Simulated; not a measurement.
**I(V) of Pt(100) / 5.0 Å / 1 layer Ag(100) / 5.0 Å / Pt(100)**

Wanted: I(V), the biased transmission and the potential profile of Pt(100) / 5.0 Å / 1 layer Ag(100) / 5.0 Å / Pt(100).

Program: an electronic-structure code. Level of theory: plane-wave DFT, PBE, PAW files; density and current solved under bias between two reservoirs (Landauer), atoms on ideal sites. Results are calculated unless marked as measured.

## Step 1: The starting structure

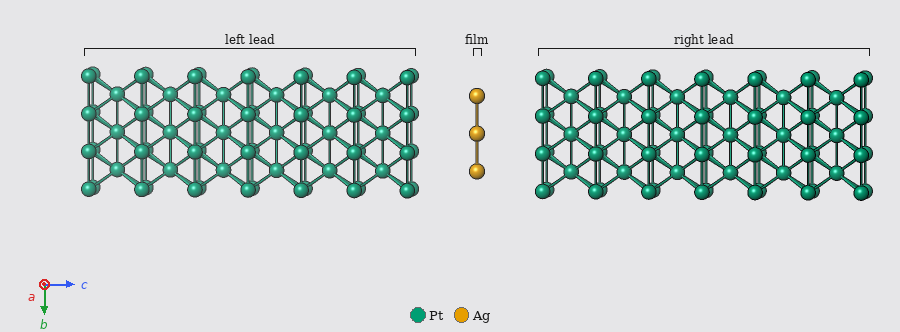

The cell as given, from the side, with the c axis across the page (platinum teal, silver orange). 1×3×1 cells are drawn. Some periodic images of atoms are drawn too.

The cell holds 27 atoms: 26 Pt and 1 Ag. Cell: a = 2.773 Å, b = 2.773 Å, c = 71.062 Å, α = 90.0°, β = 90.0°, γ = 90.0°. It derives from Pt and Ag. Regions: left lead, 13 atoms (13 Pt); right lead, 13 atoms (13 Pt); film, 1 atom (1 Ag). Vacuum lies along c.

## Step 2: With a voltage probe of 100 meV

The density is solved on a 7×7 mesh with one point along the slab's normal, since vacuum closes the cell; the transmission takes a finer 14×14 mesh, because tunnelling weighs small parts of the zone. The current is taken at 300 K, and the energy step of 0.036 eV resolves that Fermi function; the density is filled with the wider smearing of 0.1 eV, which the coarser mesh needs. The outer part of each lead acts as a reservoir. The middle film gets a voltage probe: a level width of 0.1 eV and a Fermi level of its own, at which no net current enters it.

input.yaml reads:

```yaml
crystal:
  lattice:
    - [2.7731313745, 0.0, 0.0]
    - [0.0, 2.7731313745, 0.0]
    - [0.0, 0.0, 71.0616]
  atoms:
    - { symbol: Pt, position: [0.0, 0.0, 0.0985060849] }
    - { symbol: Pt, position: [0.5, 0.5, 0.1261004537] }
    - { symbol: Pt, position: [0.0, 0.0, 0.1536948225] }
    - { symbol: Pt, position: [0.5, 0.5, 0.1812891913] }
    - { symbol: Pt, position: [0.0, 0.0, 0.2088835602] }
    - { symbol: Pt, position: [0.5, 0.5, 0.236477929] }
    - { symbol: Pt, position: [0.0, 0.0, 0.2640722978] }
    - { symbol: Pt, position: [0.5, 0.5, 0.2916666667] }
    - { symbol: Pt, position: [0.0, 0.0, 0.3192610355] }
    - { symbol: Pt, position: [0.5, 0.5, 0.3468554043] }
    - { symbol: Pt, position: [0.0, 0.0, 0.3744497732] }
    - { symbol: Pt, position: [0.5, 0.5, 0.402044142] }
    - { symbol: Pt, position: [0.0, 0.0, 0.4296385108] }
    - { symbol: Ag, position: [0.5, 0.5, 0.5] }
    - { symbol: Pt, position: [0.0, 0.0, 0.5703614892] }
    - { symbol: Pt, position: [0.5, 0.5, 0.597955858] }
    - { symbol: Pt, position: [0.0, 0.0, 0.6255502268] }
    - { symbol: Pt, position: [0.5, 0.5, 0.6531445957] }
    - { symbol: Pt, position: [0.0, 0.0, 0.6807389645] }
    - { symbol: Pt, position: [0.5, 0.5, 0.7083333333] }
    - { symbol: Pt, position: [0.0, 0.0, 0.7359277022] }
    - { symbol: Pt, position: [0.5, 0.5, 0.763522071] }
    - { symbol: Pt, position: [0.0, 0.0, 0.7911164398] }
    - { symbol: Pt, position: [0.5, 0.5, 0.8187108087] }
    - { symbol: Pt, position: [0.0, 0.0, 0.8463051775] }
    - { symbol: Pt, position: [0.5, 0.5, 0.8738995463] }
    - { symbol: Pt, position: [0.0, 0.0, 0.9014939151] }
kpoints:
  mp_grid: { grid: [7, 7, 1] }
hamiltonian:
  xc: pbe
scf:
  occupations: { method: fermi_dirac, width: 0.1 }
  max_iter: 80
output:
  current_voltage:
    leads: [[5, 7], [19, 21]]
    bias: [0.5]
    kmesh: [14, 14]
    de: 0.036
    electrode_ends: [12, 14]
    voltage_probe: { sites: [13, 13], broadening: 0.1 }
  write_potential: true
  write_density: true
  volumetric_format: npy
```

Run with:

```bash
$ dft run input.yaml --threads 4 --pin off --max-ram 15360MiB --backend cpu --events-out ev --progress --plain --runs-dir out
```

Numbers of over 12 decimals in the logs are rounded to 6 here.

The log of the run:

```text
Engine: dft, aarch64-unknown-linux-gnu
Pseudopotentials: kind: paw
Pseudopotential: Pt, paw, valence charge 18, recommended cutoff 420 eV (normal), Pt.paw
Pseudopotential: Ag, paw, valence charge 19, recommended cutoff 420 eV (normal), Ag.paw
Functional definition: PBE
  parameter kappa = 0.804
  parameter beta = 0.066725
  exchange = pbe_x(kappa = kappa, mu = beta*pi^2/3)
  correlation = pbe_c(beta = beta)
Crystal: 27 atoms, lattice volume = 546.482 Å³
Basis set: ecut = 420 eV, 10889 PW (Γ)
Bands: 293, of which v1, the nominal top of the filled ones, is band 244 counted from 1 (243 counted from 0)
Symmetry: 16 space group operations
Space group: P4/mmm (ITA 123), of the structure as read, at distance tolerance 8.2e-5 Å
k-points: 10 of 49
Non-local potential: Pt, projectors of the file, l = 0: 3, l = 1: 2, l = 2: 2, l = 3: 1
Non-local potential: Ag, projectors of the file, l = 0: 3, l = 1: 2, l = 2: 2, l = 3: 1
PAW form: soft (Blöchl's): semilocal exchange-correlation on the pseudo side does not see the compensation charge
PAW one-centre angular grid: Pt, 590 points (default); XC on 64 Gauss nodes
PAW one-centre angular grid: Ag, 590 points (default); XC on 64 Gauss nodes
Initial density: superposition of atomic densities (neutral atoms: chi_scale 0, normalization atom), corrected by the library's trained network
Initial wavefunctions: pseudopotential atomic-orbital guess
Functional: x = pbe(κ = 0.804, μ = 0.219515), c = pbe(β = 0.066725)
SCF iter   1: F=—  HF=-333185.627417 eV  |F-HF|=—  |Δ(HF+E_count)|=         —  Δρ=2.13e-2  dr2=1.15e2  ethr=1.77e-3  ⟨swp⟩=6.9  Hψ=10999  notcnv=0  defer=128
preconditioner: auto → LDOS  [metal: Δε(μ)=0.002 eV  Ē_g=8.210 eV  σ=0.100 eV  W_gap=0.00  n_scr=192 (ndim 8)  ℏωp=26.1 eV  f_vac=0.219  D(μ)=42.49/eV (n_scr^D=532)  β→1.0]
SCF iter   2: F=—  HF=-333185.524239 eV  |F-HF|=—  |Δ(HF+E_count)|=   1.03e-1  Δρ=8.33e-3  dr2=3.02e1  ethr=1.77e-3  ⟨swp⟩=2.2  Hψ=3428  notcnv=0  defer=212
SCF iter   3: F=—  HF=-333185.082787 eV  |F-HF|=—  |Δ(HF+E_count)|=   4.41e-1  Δρ=3.05e-3  dr2=1.78e-1  ethr=1.77e-3  ⟨swp⟩=1.7  Hψ=3261  notcnv=0  defer=200
SCF iter   4: F=—  HF=-333185.077813 eV  |F-HF|=—  |Δ(HF+E_count)|=   4.97e-3  Δρ=1.08e-3  dr2=6.25e-2  ethr=3.65e-5  ⟨swp⟩=2.1  Hψ=3622  notcnv=0  defer=216
SCF iter   5: F=—  HF=-333185.077794 eV  |F-HF|=—  |Δ(HF+E_count)|=   1.86e-5  Δρ=6.09e-4  dr2=1.59e-2  ethr=1.28e-5  ⟨swp⟩=1.3  Hψ=2769  notcnv=0  defer=214
SCF iter   6: F=—  HF=-333185.077743 eV  |F-HF|=—  |Δ(HF+E_count)|=   5.05e-5  Δρ=2.56e-4  dr2=1.69e-3  ethr=3.27e-6  ⟨swp⟩=1.5  Hψ=2720  notcnv=0  defer=214
SCF iter   7: F=—  HF=-333185.077781 eV  |F-HF|=—  |Δ(HF+E_count)|=   3.78e-5  Δρ=9.03e-5  dr2=1.75e-4  ethr=3.48e-7  ⟨swp⟩=2.0  Hψ=3439  notcnv=0  defer=214
SCF iter   8: F=—  HF=-333185.077799 eV  |F-HF|=—  |Δ(HF+E_count)|=   1.73e-5  Δρ=3.44e-5  dr2=1.60e-5  ethr=3.59e-8  ⟨swp⟩=2.0  Hψ=3607  notcnv=0  defer=214
SCF iter   9: F=—  HF=-333185.076873 eV  |F-HF|=—  |Δ(HF+E_count)|=   9.25e-4  Δρ=1.54e-5  dr2=3.65e-6  ethr=3.29e-9  ⟨swp⟩=2.2  Hψ=4231  notcnv=0  defer=214
SCF iter  10: F=—  HF=-333185.076873 eV  |F-HF|=—  |Δ(HF+E_count)|=   1.54e-7  Δρ=7.37e-6  dr2=8.75e-7  ethr=7.50e-10  ⟨swp⟩=2.3  Hψ=4317  notcnv=0  defer=214
SCF iter  11: F=—  HF=-333185.076873 eV  |F-HF|=—  |Δ(HF+E_count)|=   6.75e-9  Δρ=4.05e-6  dr2=2.02e-7  ethr=1.80e-10  ⟨swp⟩=3.0  Hψ=5100  notcnv=0  defer=214
SCF iter  12: F=-333185.076873 eV  HF=-333185.076873 eV  |F-HF|=2.92e-8  |Δ(HF+E_count)|=   1.46e-8  Δρ=1.24e-6  dr2=3.10e-8  ethr=2.05e-11  ⟨swp⟩=12.4  Hψ=11256  notcnv=0
SCF 1 converged in 12 iterations: F = -333185.076873 eV  dr2 = 3.10e-8
  greatest PAW one-centre occupation: 1.000 electrons in one spin orbital (limit 2), on the Ag atom at site 13 (counted from 0), in its partial waves of l = 0
bias +0 V, iteration  1: dr2 2.41e-1 eV, mean Fermi level 15.9474 eV
bias +0 V, iteration  2: dr2 5.62e-3 eV, mean Fermi level 15.9461 eV
bias +0 V, iteration  3: dr2 4.14e-3 eV, mean Fermi level 15.9488 eV
bias +0 V, iteration  4: dr2 2.34e-4 eV, mean Fermi level 15.9481 eV
bias +0 V, iteration  5: dr2 5.87e-5 eV, mean Fermi level 15.9485 eV
bias +0 V, iteration  6: dr2 8.30e-6 eV, mean Fermi level 15.9483 eV
bias +0 V, iteration  7: dr2 2.06e-6 eV, mean Fermi level 15.9484 eV
bias +0 V, iteration  8: dr2 1.63e-7 eV, mean Fermi level 15.9483 eV
bias +0 V, iteration  9: dr2 2.59e-8 eV, mean Fermi level 15.9484 eV
transmission: 180 of 1800 steps passed
transmission: 364 of 1800 steps passed
[...]
transmission: 1800 of 1800 steps passed
bias +0.5 V, iteration  1: dr2 2.81e3 eV, mean Fermi level 15.9812 eV
bias +0.5 V, iteration  2: dr2 5.23e2 eV, mean Fermi level 15.9557 eV
bias +0.5 V, iteration  3: dr2 5.48e0 eV, mean Fermi level 15.9463 eV
bias +0.5 V, iteration  4: dr2 1.79e-1 eV, mean Fermi level 15.9485 eV
bias +0.5 V, iteration  5: dr2 3.18e-3 eV, mean Fermi level 15.9479 eV
bias +0.5 V, iteration  6: dr2 8.71e-4 eV, mean Fermi level 15.9481 eV
bias +0.5 V, iteration  7: dr2 1.20e-4 eV, mean Fermi level 15.9481 eV
bias +0.5 V, iteration  8: dr2 7.13e-5 eV, mean Fermi level 15.9481 eV
bias +0.5 V, iteration  9: dr2 9.33e-7 eV, mean Fermi level 15.9481 eV
bias +0.5 V, iteration 10: dr2 6.02e-7 eV, mean Fermi level 15.9481 eV
bias +0.5 V, iteration 11: dr2 9.36e-8 eV, mean Fermi level 15.9481 eV
transmission: 180 of 1800 steps passed
transmission: 364 of 1800 steps passed
[...]
transmission: 1800 of 1800 steps passed
bias +0.5 V, iteration  1: dr2 8.04e-3 eV, mean Fermi level 15.9477 eV
bias +0.5 V, iteration  2: dr2 1.65e-3 eV, mean Fermi level 15.9469 eV
bias +0.5 V, iteration  3: dr2 6.12e-5 eV, mean Fermi level 15.9461 eV
bias +0.5 V, iteration  4: dr2 6.46e-7 eV, mean Fermi level 15.9461 eV
bias +0.5 V, iteration  5: dr2 4.40e-7 eV, mean Fermi level 15.9461 eV
bias +0.5 V, iteration  6: dr2 7.26e-8 eV, mean Fermi level 15.9461 eV
transmission: 180 of 1800 steps passed
transmission: 364 of 1800 steps passed
[...]
transmission: 1800 of 1800 steps passed
bias +0.5 V, iteration  1: dr2 3.18e-3 eV, mean Fermi level 15.9464 eV
bias +0.5 V, iteration  2: dr2 2.71e-4 eV, mean Fermi level 15.9470 eV
bias +0.5 V, iteration  3: dr2 3.01e-5 eV, mean Fermi level 15.9474 eV
bias +0.5 V, iteration  4: dr2 2.73e-7 eV, mean Fermi level 15.9473 eV
bias +0.5 V, iteration  5: dr2 1.53e-7 eV, mean Fermi level 15.9473 eV
bias +0.5 V, iteration  6: dr2 1.36e-8 eV, mean Fermi level 15.9473 eV
transmission: 180 of 1800 steps passed
transmission: 364 of 1800 steps passed
[...]
transmission: 1800 of 1800 steps passed
WARN: The output density's exchange-correlation potential varies sharply where the density is thin. Do not read a vacuum level from v_tot or v_xc, or from such a field of the output density. On a cell that repeats whose density bears no net charge and no dipole along the vacuum's axis use v_es (v_loc + v_h of the components); under efield.dipole_correction with no amplitude use v_es + v_field, which holds any externa [...]
SCF converged after 12 iterations
Free energy (F): -333185.076873 eV
Harris-Foulkes:  -333185.076873 eV  (|F-HF|=2.92e-8)
Internal energy: -333183.593096 eV  (E = F + TS)
E sigma→0 (E₀):  -333184.334985 eV
Entropy (-TS):   -1.483776 eV (-54.955 meV/atom)
Fermi energy:    15.942103 eV
--- Per-component energies (eV) ---
  E_band       = -7027.541231
  E_kinetic    = 17115.786883
  E_local      = -732888.509028  (includes V_loc(G=0)·N_el)
  E_nonlocal   = 5280.925872
  E_hartree    = 359744.616280
  E_xc         = -6990.763387
  E_vxc        = -8107.829269  (∫ρ·V_xc dr)
  E_paw        = -249709.393805  (= ΣΔE_a)
  E_vpaw       = -7917.108256  (= ΣTr[D̂ρ^β])
  E_aug_tail   = 0.005625  (compensation charges beyond the density's cutoff)
  E_ewald      = 274263.738462
  E_smearing   = -1.483776  (= −TS)
  E_closure    = 0.000000  (closes the sum)
  Σ components = -333185.076873   (vs F -333185.076873, Δ=0.00e0)
--- Band table (eV; the first three rows and the last of 10) ---
  k-point 0: bands = [... 240 lower, 15.4946, 15.4946, 15.5646, 15.5646, 15.5753, 15.6111, 15.7289, 15.7289, ... 45 higher]
  k-point 1: bands = [... 240 lower, 15.2291, 15.2481, 15.2485, 15.2485, 15.4860, 15.4860, 15.6135, 15.6135, ... 45 higher]
  k-point 2: bands = [... 240 lower, 15.4621, 15.4621, 15.5542, 15.5626, 15.6480, 15.6480, 15.7352, 15.7352, ... 45 higher]
  k-point 9: bands = [... 240 lower, 16.5579, 16.5752, 16.5752, 16.9001, 16.9001, 17.7580, 17.7581, 18.6472, ... 45 higher]
--- Current–voltage curve ---
  leads      : [5, 7] from 7.00 to 30.53 and [19, 21] from 40.53 to 64.06 Å, reservoirs outside 21.97 and 49.09
  electrodes : end at 30.53 and 40.53 Å
  density    : 299 bands, filled at a thermal energy of 1.000e-1 eV; current at 300 K
  bias (V)   current (A)   every other point   every other energy   edges, levels   drop (V)   electrons moved   misfit (meV)   iterations
        +0      0.0000e0            0.0000e0             0.0000e0        0.0000e0     +0.000            0.00e0           35.7   9
      +0.5     2.8184e-7           3.4168e-7            2.8383e-7       1.5938e-8     +0.499           4.54e-3           36.1   23
  At 0 V the conductance is 5.0940e-7 S, 6.6240e12 S/m².
```

Run time: 23 min. Hardware: 4 threads of Arm Neoverse V2, shared host; peak memory 4.7 GiB.

Numbers from this step:

- free energy: -333185.0769 eV
- energy at zero smearing: -333184.3350 eV
- Fermi energy: 15.94 eV
- conductance at 0 V: 6.62e12 S/m²
- conductance at 0 V per cell: 0.006575 G₀
- current at 0.5 V: 2.82e-7 A
- voltage drop at 0.5 V: 0.4987 V
- cell area: 7.690 Å²
- I/V at the lowest positive bias, per cell: 0.007275 G₀

Cell area 7.690 Å². Table of current through one cell, I by bias:

```csv
bias (V),"current through one cell, I (nA)"
0.000,0
0.500,282
```

Curves for up to five of the biases; the window between the two Fermi levels is ±V/2. Transmission per spin, zone mean against energy, zero at the mean Fermi level; read off at these points:

```csv
energy (eV),0 V,0.5 V
-0.540,-,0.00533
-0.432,-,0.00316
-0.288,0.00921,0.00239
-0.180,0.00450,0.00296
-0.072,0.00246,0.00361
-0.036,0.00256,0.00422
0.000,0.00252,0.00381
0.072,0.00239,0.00254
0.180,0.00236,0.00243
0.288,0.00279,0.00306
0.432,-,0.00297
0.540,-,0.00337
```

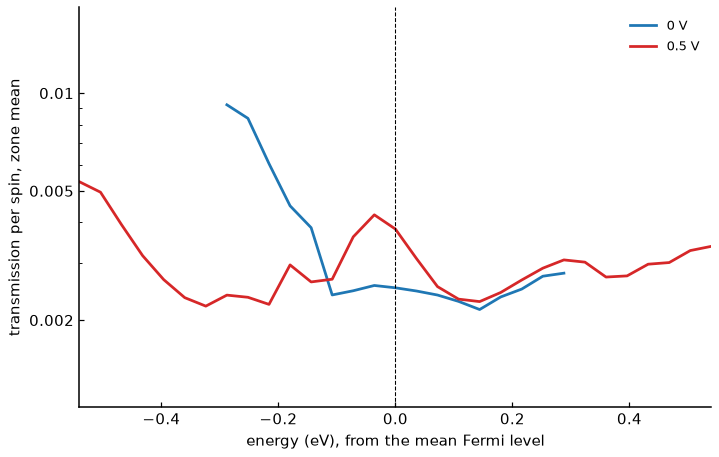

Transmission per spin, zone mean against energy.

Table of open channels of the leads at 0 V, zone mean by energy, zero at the Fermi level:

```csv
energy (eV),channels left,channels right
-0.288,2.39,2.39
-0.252,2.53,2.53
-0.216,2.45,2.45
-0.180,2.51,2.51
-0.144,2.51,2.51
-0.108,2.27,2.27
-0.072,2.12,2.12
-0.036,1.95,1.95
0.000,1.99,1.99
0.036,1.80,1.80
0.072,1.54,1.54
0.108,1.31,1.31
0.144,1.33,1.33
0.180,1.23,1.23
0.216,1.23,1.23
0.252,1.15,1.15
0.288,1.17,1.17
```

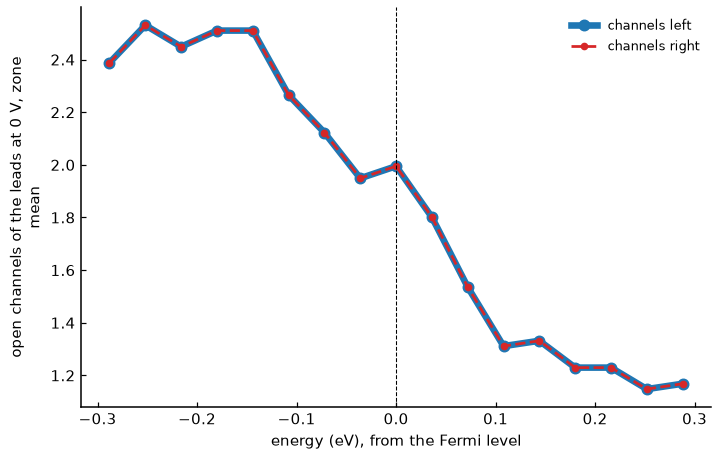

Open channels of the leads at 0 V, zone mean, plotted against energy.

Hartree potential energy less that at 0 V, planar mean, 0.5 V against z:

```csv
z (Å),"Hartree potential energy less that at 0 V, planar mean, 0.5 V (eV)"
0,2.4e-4
5,0.223
10,0.249
15,0.249
20,0.248
25,0.248
30,0.247
35,0.00955
40,-0.252
45,-0.251
50,-0.251
55,-0.251
60,-0.251
65,-0.250
70,-0.0478
```

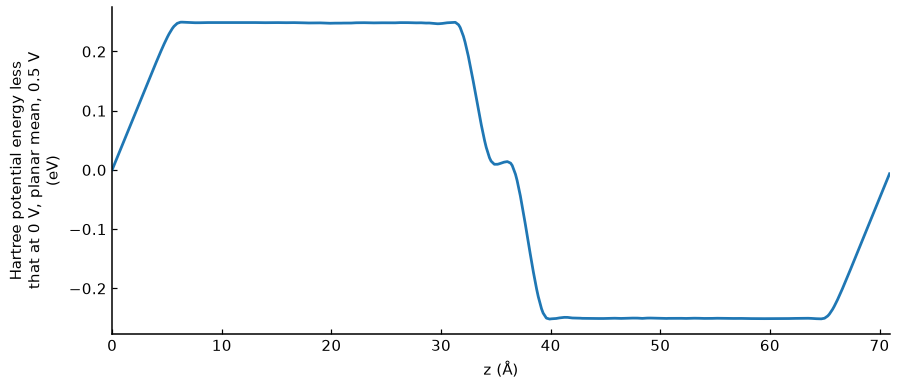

Hartree potential energy less that at 0 V, planar mean, 0.5 V against z.

The biased cycles converged, and the potential of a lead differs from one period to the next by at most 36 meV, within some hundredths of an eV as wanted.

By hand: at 0.5 V the transmission averages 0.00288 per spin between −V/2 and V/2, so I ≈ G0 T V = 7.748×10⁻⁵ S × 0.00288 × 0.5 V = 1.1e-7 A, against 2.8e-7 A from the program's sum. The listed transmission is the coherent part alone; the rest of the current passes by way of the voltage probe.

(Part 1 of 2 ends here.)

[Logs are printed without paths, hosts, clocks, repeated set-up lines and the standing remarks that a program may print on its own settings, such as how far it seeks lower states.]

[Hosts, paths, dates, database ids (printed as entryN), source tags and the programs' standing remarks are cut or masked in the printed files.]
